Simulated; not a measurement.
**Run report: Si4NH11, molecular dynamics (part 1 of 5)**

The run: molecular dynamics of Si4NH11. Method and program: RKS PBE-D4/STO-3G.

It belongs to a series of runs on one base structure; here: dynamics from the start.

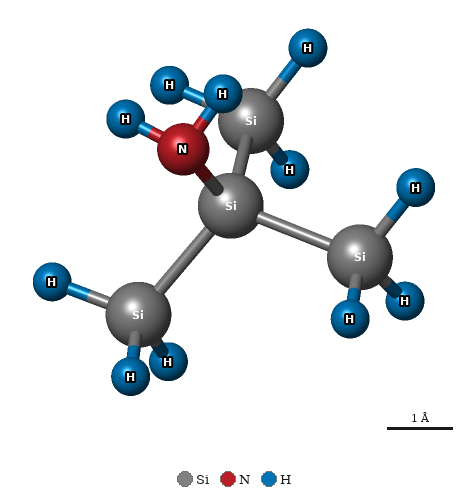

**Figure 1.** The input geometry (ball-and-stick view, seen at a tilt). Bond lengths as drawn: H–N 1.07 Å, H–Si 1.46 Å, N–Si 1.83 Å and Si–Si 2.26 to 2.28 Å.

Input
```yaml
crystal:
  periodic: [false, false, false]
  atoms:
    - { symbol: Si, position_ang: [0.035604, -0.077102, 0.015062] }
    - { symbol: "N", position_ang: [0.159423, -0.409295, 1.81062] }
    - { symbol: H, position_ang: [-0.840411, -0.362933, 2.18706] }
    - { symbol: H, position_ang: [0.571063, 0.477093, 2.244917] }
    - { symbol: Si, position_ang: [2.163597, 0.053878, -0.741603] }
    - { symbol: H, position_ang: [2.88702, -1.194497, -0.553262] }
    - { symbol: H, position_ang: [2.182042, 0.364944, -2.16375] }
    - { symbol: H, position_ang: [2.901483, 1.106322, -0.05751] }
    - { symbol: Si, position_ang: [-1.080343, 1.835369, -0.513286] }
    - { symbol: H, position_ang: [-2.454926, 1.806041, -0.031439] }
    - { symbol: H, position_ang: [-0.444369, 3.00633, 0.07586] }
    - { symbol: H, position_ang: [-1.128467, 2.044808, -1.954394] }
    - { symbol: Si, position_ang: [-1.043346, -1.856732, -0.871863] }
    - { symbol: H, position_ang: [-2.354293, -2.036609, -0.263811] }
    - { symbol: H, position_ang: [-1.24969, -1.665358, -2.300471] }
    - { symbol: H, position_ang: [-0.294989, -3.092159, -0.694631] }
basis:
  gaussian: { orbitals: STO-3G }
hamiltonian:
  xc: pbe
  dispersion: d4
md:
  timestep: 1.0
  n_steps: 300
  ensemble: nve
  temperature: 1500.0
  initial_velocities: maxwell_boltzmann
  seed: 319859
  masses: [{ species: H, mass: 2.014 }]
```

Run on 1 thread of Arm Neoverse V1, 24 GiB of memory available, shared host.

Command:
```bash
dft run input.yaml --threads 1 --pin off --max-ram 2048MiB --backend cpu --events-out ev --progress --plain --runs-dir out
```

What the program printed
```
Engine: dft, aarch64-unknown-linux-gnu
Functional definition: PBE
  parameter kappa = 0.804
  parameter beta = 0.06672455060314922
  exchange = pbe_x(kappa = kappa, mu = beta*pi^2/3)
  correlation = pbe_c(beta = beta)
682 factors; integrals over basis functions are off by at most 1.3e-5 eV
mean field evaluation 1: about -32772.1054 eV, gradient 3.3e1 eV
mean field evaluation 2: about -32766.3302 eV, gradient 5.5e1 eV
mean field evaluation 4: about -32775.7524 eV, gradient 2.2e0 eV
mean field evaluation 8: about -32775.6814 eV, gradient 8.9e-2 eV
mean field -32775.68146755 eV, -1204.4840777777 hartree, gradient 5.2e-5 eV, S^2 0.000000; 0 other end points of the search recorded, 0 dependent functions left out
the calculation of the forces begins
reference -32775.68149605 eV, -1204.4840788250 hartree; 37, 37 occupied and 15, 15 virtual orbitals, 682 factors
md step     0: t =     0.00 fs  T =  1500.0 K  F+E_penalty+E_count = -32776.14638002 eV  E_kin = 2.714460 eV  conserved = -32773.43192004 eV  (23 SCF iters)
these checks for a lower state are left out or cut short: starts, cluster_reference, orbital_swaps, neighbouring_geometries, increment
682 factors; integrals over basis functions are off by at most 1.4e-5 eV
mean field evaluation 16: about -32775.5842 eV, gradient 2.5e0 eV
mean field -32775.51771329 eV, -1204.4780599195 hartree, gradient 2.1e-5 eV, S^2 0.000000; 0 other end points of the search recorded, 0 dependent functions left out
the calculation of the forces begins
reference -32775.51774175 eV, -1204.4780609654 hartree; 37, 37 occupied and 15, 15 virtual orbitals, 682 factors
md step     1: t =     1.00 fs  T =  1413.9 K  F+E_penalty+E_count = -32775.98231518 eV  E_kin = 2.558661 eV  conserved = -32773.42365445 eV  (25 SCF iters, 3 dispersion substeps)
[... from here on the SCF iterations and repeated set-up lines of each step are left out, up to the last step ...]
md step     2: t =     2.00 fs  T =  1205.2 K  F+E_penalty+E_count = -32775.59216076 eV  E_kin = 2.181051 eV  conserved = -32773.41110939 eV  (26 SCF iters, 3 dispersion substeps)
md step     3: t =     3.00 fs  T =   976.8 K  F+E_penalty+E_count = -32775.16764094 eV  E_kin = 1.767653 eV  conserved = -32773.39998792 eV  (26 SCF iters, 3 dispersion substeps)
md step     4: t =     4.00 fs  T =   821.1 K  F+E_penalty+E_count = -32774.88110900 eV  E_kin = 1.485926 eV  conserved = -32773.39518326 eV  (26 SCF iters, 3 dispersion substeps)
md step     5: t =     5.00 fs  T =   778.7 K  F+E_penalty+E_count = -32774.80787491 eV  E_kin = 1.409245 eV  conserved = -32773.39863033 eV  (26 SCF iters, 3 dispersion substeps)
md step     6: t =     6.00 fs  T =   823.0 K  F+E_penalty+E_count = -32774.89695612 eV  E_kin = 1.489403 eV  conserved = -32773.40755306 eV  (27 SCF iters, 3 dispersion substeps)
md step     7: t =     7.00 fs  T =   880.7 K  F+E_penalty+E_count = -32775.01113373 eV  E_kin = 1.593717 eV  conserved = -32773.41741716 eV  (25 SCF iters, 3 dispersion substeps)
md step     8: t =     8.00 fs  T =   870.4 K  F+E_penalty+E_count = -32774.99899056 eV  E_kin = 1.575168 eV  conserved = -32773.42382249 eV  (25 SCF iters, 3 dispersion substeps)
md step     9: t =     9.00 fs  T =   747.0 K  F+E_penalty+E_count = -32774.77240868 eV  E_kin = 1.351872 eV  conserved = -32773.42053704 eV  (25 SCF iters, 3 dispersion substeps)
md step    10: t =    10.00 fs  T =   550.6 K  F+E_penalty+E_count = -32774.40090715 eV  E_kin = 0.996361 eV  conserved = -32773.40454588 eV  (25 SCF iters, 3 dispersion substeps)
md step    11: t =    11.00 fs  T =   407.8 K  F+E_penalty+E_count = -32774.12969289 eV  E_kin = 0.737948 eV  conserved = -32773.39174536 eV  (26 SCF iters, 3 dispersion substeps)
md step    12: t =    12.00 fs  T =   411.1 K  F+E_penalty+E_count = -32774.14271981 eV  E_kin = 0.743932 eV  conserved = -32773.39878754 eV  (26 SCF iters, 3 dispersion substeps)
md step    13: t =    13.00 fs  T =   517.5 K  F+E_penalty+E_count = -32774.34686477 eV  E_kin = 0.936418 eV  conserved = -32773.41044645 eV  (25 SCF iters, 3 dispersion substeps)
md step    14: t =    14.00 fs  T =   635.1 K  F+E_penalty+E_count = -32774.56233338 eV  E_kin = 1.149311 eV  conserved = -32773.41302191 eV  (25 SCF iters, 3 dispersion substeps)
md step    15: t =    15.00 fs  T =   726.8 K  F+E_penalty+E_count = -32774.72617963 eV  E_kin = 1.315270 eV  conserved = -32773.41090931 eV  (25 SCF iters, 3 dispersion substeps)
md step    16: t =    16.00 fs  T =   798.2 K  F+E_penalty+E_count = -32774.85422383 eV  E_kin = 1.444462 eV  conserved = -32773.40976195 eV  (26 SCF iters, 3 dispersion substeps)
md step    17: t =    17.00 fs  T =   856.1 K  F+E_penalty+E_count = -32774.95956184 eV  E_kin = 1.549271 eV  conserved = -32773.41029113 eV  (27 SCF iters, 3 dispersion substeps)
md step    18: t =    18.00 fs  T =   897.7 K  F+E_penalty+E_count = -32775.03533897 eV  E_kin = 1.624517 eV  conserved = -32773.41082186 eV  (24 SCF iters, 3 dispersion substeps)
md step    19: t =    19.00 fs  T =   920.6 K  F+E_penalty+E_count = -32775.07595296 eV  E_kin = 1.665984 eV  conserved = -32773.40996943 eV  (27 SCF iters, 3 dispersion substeps)
md step    20: t =    20.00 fs  T =   932.6 K  F+E_penalty+E_count = -32775.09592374 eV  E_kin = 1.687663 eV  conserved = -32773.40826083 eV  (26 SCF iters, 3 dispersion substeps)
md step    21: t =    21.00 fs  T =   945.9 K  F+E_penalty+E_count = -32775.12042615 eV  E_kin = 1.711804 eV  conserved = -32773.40862241 eV  (25 SCF iters, 3 dispersion substeps)
md step    22: t =    22.00 fs  T =   956.7 K  F+E_penalty+E_count = -32775.14435413 eV  E_kin = 1.731196 eV  conserved = -32773.41315776 eV  (25 SCF iters, 3 dispersion substeps)
md step    23: t =    23.00 fs  T =   936.2 K  F+E_penalty+E_count = -32775.11082600 eV  E_kin = 1.694144 eV  conserved = -32773.41668239 eV  (24 SCF iters, 3 dispersion substeps)
md step    24: t =    24.00 fs  T =   872.9 K  F+E_penalty+E_count = -32774.98980244 eV  E_kin = 1.579572 eV  conserved = -32773.41023041 eV  (24 SCF iters, 3 dispersion substeps)
md step    25: t =    25.00 fs  T =   818.7 K  F+E_penalty+E_count = -32774.88365555 eV  E_kin = 1.481612 eV  conserved = -32773.40204384 eV  (24 SCF iters, 3 dispersion substeps)
md step    26: t =    26.00 fs  T =   823.2 K  F+E_penalty+E_count = -32774.89891882 eV  E_kin = 1.489670 eV  conserved = -32773.40924846 eV  (24 SCF iters, 3 dispersion substeps)
md step    27: t =    27.00 fs  T =   836.3 K  F+E_penalty+E_count = -32774.93355858 eV  E_kin = 1.513428 eV  conserved = -32773.42013051 eV  (25 SCF iters, 3 dispersion substeps)
md step    28: t =    28.00 fs  T =   776.5 K  F+E_penalty+E_count = -32774.82457597 eV  E_kin = 1.405274 eV  conserved = -32773.41930171 eV  (25 SCF iters, 3 dispersion substeps)
md step    29: t =    29.00 fs  T =   639.3 K  F+E_penalty+E_count = -32774.56710607 eV  E_kin = 1.156879 eV  conserved = -32773.41022689 eV  (25 SCF iters, 3 dispersion substeps)
md step    30: t =    30.00 fs  T =   489.8 K  F+E_penalty+E_count = -32774.28723086 eV  E_kin = 0.886346 eV  conserved = -32773.40088532 eV  (25 SCF iters, 3 dispersion substeps)
md step    31: t =    31.00 fs  T =   403.6 K  F+E_penalty+E_count = -32774.12587715 eV  E_kin = 0.730364 eV  conserved = -32773.39551327 eV  (25 SCF iters, 3 dispersion substeps)
md step    32: t =    32.00 fs  T =   426.4 K  F+E_penalty+E_count = -32774.16704067 eV  E_kin = 0.771662 eV  conserved = -32773.39537842 eV  (25 SCF iters, 3 dispersion substeps)
md step    33: t =    33.00 fs  T =   559.5 K  F+E_penalty+E_count = -32774.41292109 eV  E_kin = 1.012472 eV  conserved = -32773.40044915 eV  (25 SCF iters, 3 dispersion substeps)
md step    34: t =    34.00 fs  T =   758.9 K  F+E_penalty+E_count = -32774.78327433 eV  E_kin = 1.373278 eV  conserved = -32773.40999641 eV  (25 SCF iters, 3 dispersion substeps)
md step    35: t =    35.00 fs  T =   943.9 K  F+E_penalty+E_count = -32775.12994750 eV  E_kin = 1.708077 eV  conserved = -32773.42187088 eV  (25 SCF iters, 3 dispersion substeps)
md step    36: t =    36.00 fs  T =  1022.0 K  F+E_penalty+E_count = -32775.27911364 eV  E_kin = 1.849454 eV  conserved = -32773.42965970 eV  (25 SCF iters, 3 dispersion substeps)
md step    37: t =    37.00 fs  T =   948.6 K  F+E_penalty+E_count = -32775.13864167 eV  E_kin = 1.716620 eV  conserved = -32773.42202123 eV  (24 SCF iters, 3 dispersion substeps)
md step    38: t =    38.00 fs  T =   803.0 K  F+E_penalty+E_count = -32774.85284951 eV  E_kin = 1.453098 eV  conserved = -32773.39975199 eV  (23 SCF iters, 3 dispersion substeps)
md step    39: t =    39.00 fs  T =   751.5 K  F+E_penalty+E_count = -32774.75150864 eV  E_kin = 1.359962 eV  conserved = -32773.39154655 eV  (24 SCF iters, 3 dispersion substeps)
md step    40: t =    40.00 fs  T =   856.7 K  F+E_penalty+E_count = -32774.95680155 eV  E_kin = 1.550388 eV  conserved = -32773.40641318 eV  (25 SCF iters, 3 dispersion substeps)
md step    41: t =    41.00 fs  T =  1015.7 K  F+E_penalty+E_count = -32775.25868685 eV  E_kin = 1.838019 eV  conserved = -32773.42066758 eV  (25 SCF iters, 3 dispersion substeps)
md step    42: t =    42.00 fs  T =  1106.9 K  F+E_penalty+E_count = -32775.42699530 eV  E_kin = 2.003173 eV  conserved = -32773.42382230 eV  (25 SCF iters, 3 dispersion substeps)
md step    43: t =    43.00 fs  T =  1089.1 K  F+E_penalty+E_count = -32775.39036269 eV  E_kin = 1.970818 eV  conserved = -32773.41954434 eV  (25 SCF iters, 3 dispersion substeps)
md step    44: t =    44.00 fs  T =   987.8 K  F+E_penalty+E_count = -32775.20029043 eV  E_kin = 1.787544 eV  conserved = -32773.41274613 eV  (25 SCF iters, 3 dispersion substeps)
md step    45: t =    45.00 fs  T =   856.3 K  F+E_penalty+E_count = -32774.95605536 eV  E_kin = 1.549534 eV  conserved = -32773.40652145 eV  (25 SCF iters, 3 dispersion substeps)
md step    46: t =    46.00 fs  T =   745.5 K  F+E_penalty+E_count = -32774.75202573 eV  E_kin = 1.349123 eV  conserved = -32773.40290286 eV  (25 SCF iters, 3 dispersion substeps)
md step    47: t =    47.00 fs  T =   684.7 K  F+E_penalty+E_count = -32774.64256686 eV  E_kin = 1.238989 eV  conserved = -32773.40357825 eV  (25 SCF iters, 3 dispersion substeps)
md step    48: t =    48.00 fs  T =   666.9 K  F+E_penalty+E_count = -32774.61608653 eV  E_kin = 1.206936 eV  conserved = -32773.40915080 eV  (25 SCF iters, 3 dispersion substeps)
md step    49: t =    49.00 fs  T =   649.7 K  F+E_penalty+E_count = -32774.59185518 eV  E_kin = 1.175763 eV  conserved = -32773.41609186 eV  (24 SCF iters, 3 dispersion substeps)
md step    50: t =    50.00 fs  T =   589.9 K  F+E_penalty+E_count = -32774.48248236 eV  E_kin = 1.067590 eV  conserved = -32773.41489279 eV  (24 SCF iters, 3 dispersion substeps)
md step    51: t =    51.00 fs  T =   511.5 K  F+E_penalty+E_count = -32774.32815153 eV  E_kin = 0.925653 eV  conserved = -32773.40249841 eV  (24 SCF iters, 3 dispersion substeps)
md step    52: t =    52.00 fs  T =   504.1 K  F+E_penalty+E_count = -32774.31103282 eV  E_kin = 0.912289 eV  conserved = -32773.39874419 eV  (24 SCF iters, 3 dispersion substeps)
md step    53: t =    53.00 fs  T =   589.8 K  F+E_penalty+E_count = -32774.48074536 eV  E_kin = 1.067259 eV  conserved = -32773.41348620 eV  (24 SCF iters, 3 dispersion substeps)
md step    54: t =    54.00 fs  T =   665.5 K  F+E_penalty+E_count = -32774.62947907 eV  E_kin = 1.204278 eV  conserved = -32773.42520155 eV  (25 SCF iters, 3 dispersion substeps)
md step    55: t =    55.00 fs  T =   638.6 K  F+E_penalty+E_count = -32774.57657298 eV  E_kin = 1.155557 eV  conserved = -32773.42101567 eV  (25 SCF iters, 3 dispersion substeps)
md step    56: t =    56.00 fs  T =   530.4 K  F+E_penalty+E_count = -32774.36777628 eV  E_kin = 0.959773 eV  conserved = -32773.40800298 eV  (25 SCF iters, 3 dispersion substeps)
md step    57: t =    57.00 fs  T =   438.1 K  F+E_penalty+E_count = -32774.19015653 eV  E_kin = 0.792873 eV  conserved = -32773.39728361 eV  (23 SCF iters, 3 dispersion substeps)
md step    58: t =    58.00 fs  T =   447.2 K  F+E_penalty+E_count = -32774.20462807 eV  E_kin = 0.809282 eV  conserved = -32773.39534568 eV  (26 SCF iters, 3 dispersion substeps)
md step    59: t =    59.00 fs  T =   575.0 K  F+E_penalty+E_count = -32774.44233110 eV  E_kin = 1.040494 eV  conserved = -32773.40183721 eV  (27 SCF iters, 3 dispersion substeps)
md step    60: t =    60.00 fs  T =   769.8 K  F+E_penalty+E_count = -32774.80495974 eV  E_kin = 1.393141 eV  conserved = -32773.41181896 eV  (27 SCF iters, 3 dispersion substeps)
md step    61: t =    61.00 fs  T =   947.8 K  F+E_penalty+E_count = -32775.13592172 eV  E_kin = 1.715091 eV  conserved = -32773.42083050 eV  (26 SCF iters, 3 dispersion substeps)
md step    62: t =    62.00 fs  T =  1031.0 K  F+E_penalty+E_count = -32775.29196909 eV  E_kin = 1.865763 eV  conserved = -32773.42620573 eV  (25 SCF iters, 3 dispersion substeps)
md step    63: t =    63.00 fs  T =   978.0 K  F+E_penalty+E_count = -32775.19399842 eV  E_kin = 1.769901 eV  conserved = -32773.42409706 eV  (25 SCF iters, 3 dispersion substeps)
md step    64: t =    64.00 fs  T =   816.2 K  F+E_penalty+E_count = -32774.88823710 eV  E_kin = 1.477085 eV  conserved = -32773.41115199 eV  (25 SCF iters, 3 dispersion substeps)
md step    65: t =    65.00 fs  T =   653.8 K  F+E_penalty+E_count = -32774.57910201 eV  E_kin = 1.183132 eV  conserved = -32773.39596999 eV  (24 SCF iters, 3 dispersion substeps)
md step    66: t =    66.00 fs  T =   604.8 K  F+E_penalty+E_count = -32774.48977466 eV  E_kin = 1.094506 eV  conserved = -32773.39526842 eV  (25 SCF iters, 3 dispersion substeps)
md step    67: t =    67.00 fs  T =   677.9 K  F+E_penalty+E_count = -32774.63373486 eV  E_kin = 1.226740 eV  conserved = -32773.40699463 eV  (25 SCF iters, 3 dispersion substeps)
md step    68: t =    68.00 fs  T =   785.8 K  F+E_penalty+E_count = -32774.83789664 eV  E_kin = 1.421979 eV  conserved = -32773.41591745 eV  (25 SCF iters, 3 dispersion substeps)
md step    69: t =    69.00 fs  T =   848.9 K  F+E_penalty+E_count = -32774.95347877 eV  E_kin = 1.536281 eV  conserved = -32773.41719764 eV  (25 SCF iters, 3 dispersion substeps)
md step    70: t =    70.00 fs  T =   844.5 K  F+E_penalty+E_count = -32774.94301363 eV  E_kin = 1.528196 eV  conserved = -32773.41481731 eV  (26 SCF iters, 3 dispersion substeps)
md step    71: t =    71.00 fs  T =   786.2 K  F+E_penalty+E_count = -32774.83459880 eV  E_kin = 1.422742 eV  conserved = -32773.41185694 eV  (26 SCF iters, 3 dispersion substeps)
md step    72: t =    72.00 fs  T =   699.9 K  F+E_penalty+E_count = -32774.67505001 eV  E_kin = 1.266652 eV  conserved = -32773.40839835 eV  (27 SCF iters, 3 dispersion substeps)
md step    73: t =    73.00 fs  T =   618.4 K  F+E_penalty+E_count = -32774.52291990 eV  E_kin = 1.119058 eV  conserved = -32773.40386167 eV  (26 SCF iters, 3 dispersion substeps)
md step    74: t =    74.00 fs  T =   581.1 K  F+E_penalty+E_count = -32774.45140743 eV  E_kin = 1.051592 eV  conserved = -32773.39981520 eV  (26 SCF iters, 3 dispersion substeps)
md step    75: t =    75.00 fs  T =   619.3 K  F+E_penalty+E_count = -32774.52127836 eV  E_kin = 1.120791 eV  conserved = -32773.40048770 eV  (24 SCF iters, 3 dispersion substeps)
md step    76: t =    76.00 fs  T =   725.2 K  F+E_penalty+E_count = -32774.72072987 eV  E_kin = 1.312390 eV  conserved = -32773.40833939 eV  (25 SCF iters, 3 dispersion substeps)
md step    77: t =    77.00 fs  T =   839.7 K  F+E_penalty+E_count = -32774.93759582 eV  E_kin = 1.519564 eV  conserved = -32773.41803214 eV  (25 SCF iters, 3 dispersion substeps)
md step    78: t =    78.00 fs  T =   897.2 K  F+E_penalty+E_count = -32775.04254201 eV  E_kin = 1.623643 eV  conserved = -32773.41889911 eV  (24 SCF iters, 3 dispersion substeps)
md step    79: t =    79.00 fs  T =   897.7 K  F+E_penalty+E_count = -32775.03449139 eV  E_kin = 1.624492 eV  conserved = -32773.40999956 eV  (24 SCF iters, 3 dispersion substeps)
md step    80: t =    80.00 fs  T =   902.7 K  F+E_penalty+E_count = -32775.03974645 eV  E_kin = 1.633619 eV  conserved = -32773.40612720 eV  (25 SCF iters, 3 dispersion substeps)
md step    81: t =    81.00 fs  T =   938.0 K  F+E_penalty+E_count = -32775.11047865 eV  E_kin = 1.697513 eV  conserved = -32773.41296566 eV  (25 SCF iters, 3 dispersion substeps)
md step    82: t =    82.00 fs  T =   956.9 K  F+E_penalty+E_count = -32775.14939464 eV  E_kin = 1.731652 eV  conserved = -32773.41774249 eV  (25 SCF iters, 3 dispersion substeps)
md step    83: t =    83.00 fs  T =   919.4 K  F+E_penalty+E_count = -32775.07787538 eV  E_kin = 1.663783 eV  conserved = -32773.41409255 eV  (25 SCF iters, 3 dispersion substeps)
md step    84: t =    84.00 fs  T =   844.9 K  F+E_penalty+E_count = -32774.93618154 eV  E_kin = 1.528960 eV  conserved = -32773.40722156 eV  (25 SCF iters, 3 dispersion substeps)
md step    85: t =    85.00 fs  T =   783.6 K  F+E_penalty+E_count = -32774.82054888 eV  E_kin = 1.418099 eV  conserved = -32773.40244972 eV  (26 SCF iters, 3 dispersion substeps)
md step    86: t =    86.00 fs  T =   774.1 K  F+E_penalty+E_count = -32774.80230417 eV  E_kin = 1.400774 eV  conserved = -32773.40153063 eV  (26 SCF iters, 3 dispersion substeps)
md step    87: t =    87.00 fs  T =   823.9 K  F+E_penalty+E_count = -32774.89530616 eV  E_kin = 1.490924 eV  conserved = -32773.40438246 eV  (26 SCF iters, 3 dispersion substeps)
md step    88: t =    88.00 fs  T =   908.5 K  F+E_penalty+E_count = -32775.05446289 eV  E_kin = 1.644031 eV  conserved = -32773.41043185 eV  (25 SCF iters, 3 dispersion substeps)
md step    89: t =    89.00 fs  T =   976.7 K  F+E_penalty+E_count = -32775.18590775 eV  E_kin = 1.767466 eV  conserved = -32773.41844179 eV  (25 SCF iters, 3 dispersion substeps)
md step    90: t =    90.00 fs  T =   964.8 K  F+E_penalty+E_count = -32775.17107845 eV  E_kin = 1.746028 eV  conserved = -32773.42505066 eV  (24 SCF iters, 3 dispersion substeps)
md step    91: t =    91.00 fs  T =   829.6 K  F+E_penalty+E_count = -32774.92489796 eV  E_kin = 1.501357 eV  conserved = -32773.42354112 eV  (24 SCF iters, 3 dispersion substeps)
md step    92: t =    92.00 fs  T =   601.7 K  F+E_penalty+E_count = -32774.49721399 eV  E_kin = 1.088770 eV  conserved = -32773.40844370 eV  (24 SCF iters, 3 dispersion substeps)
md step    93: t =    93.00 fs  T =   411.5 K  F+E_penalty+E_count = -32774.13439047 eV  E_kin = 0.744703 eV  conserved = -32773.38968797 eV  (25 SCF iters, 3 dispersion substeps)
md step    94: t =    94.00 fs  T =   398.3 K  F+E_penalty+E_count = -32774.11197072 eV  E_kin = 0.720810 eV  conserved = -32773.39116054 eV  (25 SCF iters, 3 dispersion substeps)
md step    95: t =    95.00 fs  T =   549.6 K  F+E_penalty+E_count = -32774.40675398 eV  E_kin = 0.994592 eV  conserved = -32773.41216159 eV  (23 SCF iters, 3 dispersion substeps)
md step    96: t =    96.00 fs  T =   709.9 K  F+E_penalty+E_count = -32774.71097110 eV  E_kin = 1.284722 eV  conserved = -32773.42624909 eV  (25 SCF iters, 3 dispersion substeps)
md step    97: t =    97.00 fs  T =   756.6 K  F+E_penalty+E_count = -32774.79345674 eV  E_kin = 1.369121 eV  conserved = -32773.42433543 eV  (25 SCF iters, 3 dispersion substeps)
md step    98: t =    98.00 fs  T =   686.9 K  F+E_penalty+E_count = -32774.65746119 eV  E_kin = 1.243036 eV  conserved = -32773.41442476 eV  (25 SCF iters, 3 dispersion substeps)
md step    99: t =    99.00 fs  T =   573.4 K  F+E_penalty+E_count = -32774.44201980 eV  E_kin = 1.037567 eV  conserved = -32773.40445318 eV  (25 SCF iters, 3 dispersion substeps)
md step   100: t =   100.00 fs  T =   497.1 K  F+E_penalty+E_count = -32774.29813586 eV  E_kin = 0.899605 eV  conserved = -32773.39853116 eV  (26 SCF iters, 3 dispersion substeps)
md step   101: t =   101.00 fs  T =   508.4 K  F+E_penalty+E_count = -32774.31809295 eV  E_kin = 0.919971 eV  conserved = -32773.39812200 eV  (26 SCF iters, 3 dispersion substeps)
md step   102: t =   102.00 fs  T =   610.9 K  F+E_penalty+E_count = -32774.50853829 eV  E_kin = 1.105458 eV  conserved = -32773.40307994 eV  (25 SCF iters, 3 dispersion substeps)
```

Run time: the PBE-D4/STO-3G dynamics run behind this (16 atoms in its input) took 21 min of wall time on one thread of Arm Neoverse V1. The machine was shared, so the time is rough. The program was a development build.
